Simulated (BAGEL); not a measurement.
# C3H4N (SMILES [CH2]CC#N) at UHF/cc-pVDZ (density fitting with qzvpp-jkfit)

What is the vertical ionisation energy of C3H4N at UHF/cc-pVDZ (density fitting with qzvpp-jkfit)? 

The calculation is run with BAGEL 1.2.2.

1 further run of the same task is left out (set aside as unsound or not needed). Runs told in other sessions of the task aren't counted.

## Step 1: The system as given

C3H4N: 8 atoms, total charge 0, spin state doublet. As SMILES, `[CH2]CC#N`. Geometry: relaxed at GFN2-xTB. This is one conformer, not always the lowest.

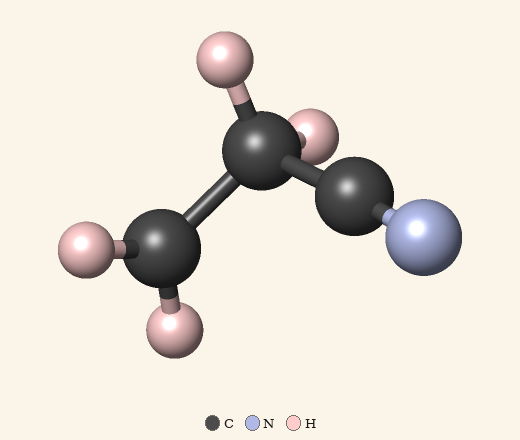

The structure, seen from a chosen angle (carbon dark grey, nitrogen light blue, hydrogen pink).

## Step 2: A single-point energy at UHF/cc-pVDZ (density fitting with qzvpp-jkfit)

job.json

```json
{ "bagel" : [

{
  "title" : "molecule",
  "basis" : "cc-pvdz.json",
  "df_basis" : "qzvpp-jkfit",
  "angstrom" : true,
  "geometry" : [
    { "atom" : "C", "xyz" : [      -0.590290,       0.669860,       0.649820 ] },
    { "atom" : "C", "xyz" : [       0.595170,       0.045860,       0.027210 ] },
    { "atom" : "C", "xyz" : [       0.102370,      -0.953570,      -0.904360 ] },
    { "atom" : "N", "xyz" : [      -0.348490,      -1.723030,      -1.619730 ] },
    { "atom" : "H", "xyz" : [      -1.109320,       1.458090,       0.139040 ] },
    { "atom" : "H", "xyz" : [      -1.069070,       0.194630,       1.482750 ] },
    { "atom" : "H", "xyz" : [       1.227610,      -0.460560,       0.762830 ] },
    { "atom" : "H", "xyz" : [       1.192010,       0.768710,      -0.537570 ] }
  ]
},

{ "title" : "uhf", "nopen" : 1 },

{ "title" : "print", "file" : "orbitals.molden", "orbitals" : true }

]}
```

The basis set cc-pVDZ is read from a file made from the Basis Set Exchange's data (not shown).

Run with:

```
BAGEL_NUM_THREADS=1 BAGEL job.json > job.out
```

What it wrote:

```text
* using 1 threads per process

  ===============================================================
  ===============================================================

  *** Geometry ***

  { "atom" : "C", "xyz" : [     -1.115486,      1.265852,      1.227982 ] },
  { "atom" : "C", "xyz" : [      1.124708,      0.086663,      0.051419 ] },
  { "atom" : "C", "xyz" : [      0.193451,     -1.801986,     -1.708993 ] },
  { "atom" : "N", "xyz" : [     -0.658551,     -3.256055,     -3.060846 ] },
  { "atom" : "H", "xyz" : [     -2.096311,      2.755391,      0.262748 ] },
  { "atom" : "H", "xyz" : [     -2.020250,      0.367797,      2.801991 ] },
  { "atom" : "H", "xyz" : [      2.319847,     -0.870332,      1.441540 ] },
  { "atom" : "H", "xyz" : [      2.252572,      1.452651,     -1.015860 ] },

  Number of auxiliary basis functions:      374

  Since a DF basis is specified, we compute 2- and 3-index integrals:
    o Being stored without compression. Storage requirement is 0.017 GB

  Number of basis functions:       76
  Number of electrons      :       29

    * METHOD: MOLECULE                             0.12

  *** Open-shell HF ***

  === Nuclear Repulsion ===
    97.3659435918

      * DIIS with orbital gradients will be used.

  === UHF iteration (cc-pvdz.json) ===
      0       -170.14425955          0.03301736           0.05
      1       -170.25534360          0.02785555           0.05
      2       -170.27608959          0.02383581           0.05
      3       -170.33882481          0.00200131           0.05
      4       -170.33968878          0.00051327           0.05
      5       -170.33981000          0.00013459           0.05
      6       -170.33984031          0.00003850           0.05
      7       -170.33984891          0.00001612           0.05
      8       -170.33985114          0.00000772           0.05
      9       -170.33985231          0.00000443           0.06
     10       -170.33985270          0.00000237           0.05
     11       -170.33985293          0.00000160           0.05
     12       -170.33985310          0.00000136           0.05
     13       -170.33985329          0.00000108           0.06
     14       -170.33985350          0.00000065           0.05
     15       -170.33985359          0.00000038           0.05
     16       -170.33985362          0.00000023           0.05
     17       -170.33985364          0.00000015           0.05
     18       -170.33985365          0.00000011           0.05
     19       -170.33985366          0.00000008           0.05
     20       -170.33985366          0.00000007           0.05
     21       -170.33985367          0.00000006           0.05
     22       -170.33985367          0.00000005           0.05
     23       -170.33985367          0.00000004           0.05
     24       -170.33985367          0.00000003           0.05
     25       -170.33985367          0.00000002           0.05
     26       -170.33985367          0.00000001           0.05
    * SCF iteration converged.

    * S^2 (UHF) is 0.7625

    * Permanent dipole moment:
           (   -0.499332,    -1.034251,    -0.964821) a.u.

    * METHOD: UHF                                  1.44

    * METHOD: PRINT                                0.01

  ===============================================================
```

Run time: 1.8 s. Hardware: 1 thread of Arm Neoverse V2, shared host.

## Step 3: The singlet cation, same level

input.json

```json
{ "bagel": [

{
  "title": "molecule",
  "basis": "cc-pvdz.json",
  "df_basis": "qzvpp-jkfit",
  "angstrom": true,
  "geometry": [
    { "atom": "C", "xyz": [   -0.590290,    0.669860,    0.649820 ] },
    { "atom": "C", "xyz": [    0.595170,    0.045860,    0.027210 ] },
    { "atom": "C", "xyz": [    0.102370,   -0.953570,   -0.904360 ] },
    { "atom": "N", "xyz": [   -0.348490,   -1.723030,   -1.619730 ] },
    { "atom": "H", "xyz": [   -1.109320,    1.458090,    0.139040 ] },
    { "atom": "H", "xyz": [   -1.069070,    0.194630,    1.482750 ] },
    { "atom": "H", "xyz": [    1.227610,   -0.460560,    0.762830 ] },
    { "atom": "H", "xyz": [    1.192010,    0.768710,   -0.537570 ] }
  ]
},
{ "title": "hf", "charge": 1 },
{ "title": "print", "file": "orbitals.molden", "orbitals": true }

]}
```

The basis set cc-pVDZ is read from a file made from the Basis Set Exchange's data (not shown).

Run with:

```
BAGEL_NUM_THREADS=1 BAGEL input.json > input.out
```

What it wrote:

```text
* using 1 threads per process

  ===============================================================
  ===============================================================

  *** Geometry ***

  { "atom" : "C", "xyz" : [     -1.115486,      1.265852,      1.227982 ] },
  { "atom" : "C", "xyz" : [      1.124708,      0.086663,      0.051419 ] },
  { "atom" : "C", "xyz" : [      0.193451,     -1.801986,     -1.708993 ] },
  { "atom" : "N", "xyz" : [     -0.658551,     -3.256055,     -3.060846 ] },
  { "atom" : "H", "xyz" : [     -2.096311,      2.755391,      0.262748 ] },
  { "atom" : "H", "xyz" : [     -2.020250,      0.367797,      2.801991 ] },
  { "atom" : "H", "xyz" : [      2.319847,     -0.870332,      1.441540 ] },
  { "atom" : "H", "xyz" : [      2.252572,      1.452651,     -1.015860 ] },

  Number of auxiliary basis functions:      374

  Since a DF basis is specified, we compute 2- and 3-index integrals:
    o Being stored without compression. Storage requirement is 0.017 GB

  Number of basis functions:       76
  Number of electrons      :       29

    * METHOD: MOLECULE                             0.12

  *** RHF ***

  === Nuclear Repulsion ===
    97.3659435918

      * DIIS with orbital gradients will be used.

  === RHF iteration (cc-pvdz.json) ===
      0       -169.78767030          0.01931310           0.02
      1       -169.87823526          0.01822481           0.02
      2       -170.00758288          0.00252600           0.02
      3       -170.01256517          0.00083056           0.03
      4       -170.01310719          0.00024528           0.02
      5       -170.01318409          0.00006570           0.02
      6       -170.01318947          0.00002432           0.02
      7       -170.01319019          0.00001553           0.02
      8       -170.01319053          0.00000740           0.02
      9       -170.01319062          0.00000291           0.02
     10       -170.01319063          0.00000119           0.02
     11       -170.01319064          0.00000045           0.02
     12       -170.01319064          0.00000016           0.02
     13       -170.01319064          0.00000007           0.02
     14       -170.01319064          0.00000004           0.02
     15       -170.01319064          0.00000002           0.02
     16       -170.01319064          0.00000001           0.02
     17       -170.01319064          0.00000000           0.02
    * SCF iteration converged.

    * Permanent dipole moment:
           (    0.169109,    -2.383444,    -2.257572) a.u.

    * METHOD: HF                                   0.52

    * METHOD: PRINT                                0.01

  ===============================================================
```

Wall time 0.91 s (1 thread of Arm Neoverse V2, shared host).

## Step 4: Results

Level: UHF/cc-pVDZ (density fitting with qzvpp-jkfit).

| quantity | value |
| --- | --- |
| doublet C3H4N: total energy | -170.33985 Eh |
| doublet C3H4N: dipole moment | 3.81 D |
| doublet C3H4N: ⟨S²⟩ | 0.762 |
| singlet cation: total energy | -170.01319 Eh |
| singlet cation: HOMO energy | -18.15 eV |
| singlet cation: LUMO energy | -7.22 eV |
| singlet cation: HOMO–LUMO gap | 10.93 eV |
| vertical ionisation energy (to the singlet cation) | 8.889 eV |

In words: The vertical ionisation energy comes to 8.89 eV (205 kcal/mol).
